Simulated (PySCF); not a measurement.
**C6H13PSi: density, localisation and related maps**

Input file:

```
{"job": {"kind": "nmr", "xc": "PBE0", "basis": "pcSseg-1"}, "charge": 0, "multiplicity": 1}
C     -2.142301     1.892329     0.261315
C     -2.806240     0.567421    -0.091175
C     -2.008876    -0.198933    -1.154516
C     -0.705285    -0.588467    -0.659070
C      0.372559    -0.922577    -0.230952
Si     2.023847    -1.341610     0.489651
C      3.374083    -1.141851    -0.836047
P      2.544304     0.016022     2.216975
H     -2.102904     2.544522    -0.609089
H     -2.696532     2.402139     1.045985
H     -1.125525     1.721654     0.609223
H     -2.889604    -0.050135     0.805591
H     -3.814435     0.748680    -0.471044
H     -1.879373     0.428578    -2.041380
H     -2.554759    -1.099443    -1.451297
H      1.972306    -2.715937     1.015182
H      3.195753    -1.806045    -1.675380
H      4.353100    -1.374862    -0.426603
H      3.408859    -0.125335    -1.218286
H      2.155257     1.181926     1.582397
H      1.316846    -0.121132     2.838048
```

Command:

```sh
OMP_NUM_THREADS=1 python probes_run.py task.json out
```

Geometry: GFN2-xTB.

These are results of PySCF 2.14.0, PBE0/pcSseg-1, SCF density, gas phase, non-relativistic, not measurements.

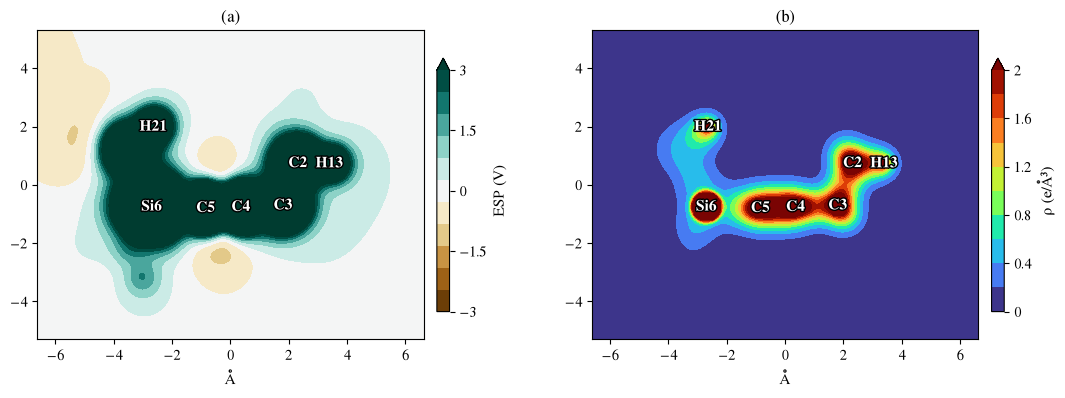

Figure 1. (a) electrostatic potential; (b) electron density on the plane of atoms C2, C3 and C4.

Describe what can be read from this map.

The section cuts through C, Si and H sites. C–C (1.21 Å): ρ is about 2.7 e/Å³ halfway. C–Si (1.85 Å): ρ at the midpoint is about 0.92 e/Å³. C–H (1.09 Å): ρ at the midpoint is about 2 e/Å³. In this plane, outside the dense part of the molecule, the potential is most negative (−1.0 V) near C5.

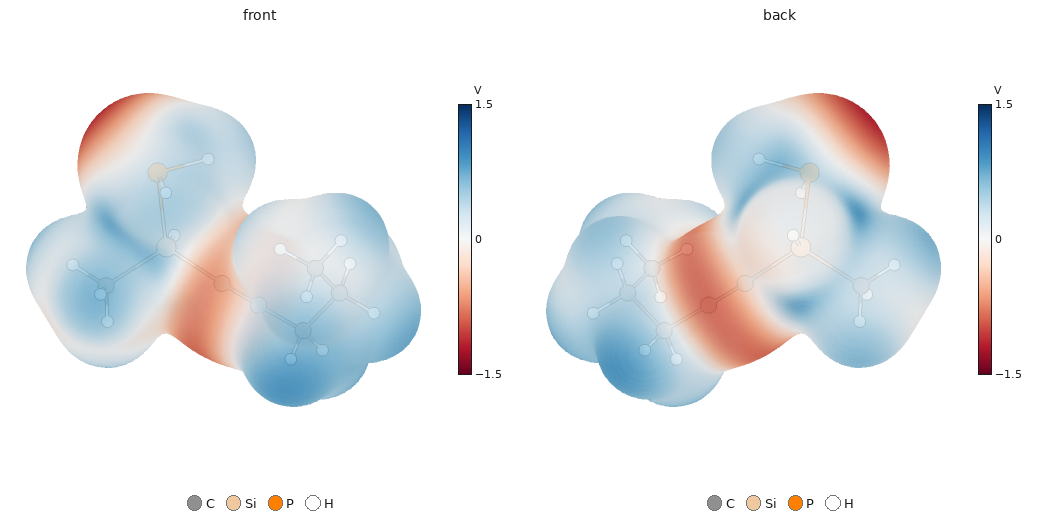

Figure 2. The electrostatic potential painted on the density surface at 0.002 e/bohr³, seen from the front and from behind; the colour scale runs from red (negative) to blue (positive).

Where is the surface potential most negative and most positive?

The most negative region (about −1.1 V, or −25 kcal/mol for a unit charge) lies over P8, the most positive (about +0.9 V, or +21 kcal/mol for a unit charge) over Si6, H14 and H15.

Run time: the PBE0/pcSseg-1 NMR shielding run behind this (21 atoms in its input) took 3.1 min (wall time) on one thread of Intel Xeon at 2.5 GHz, with a peak memory of 0.96 GiB. The host was shared with other jobs.
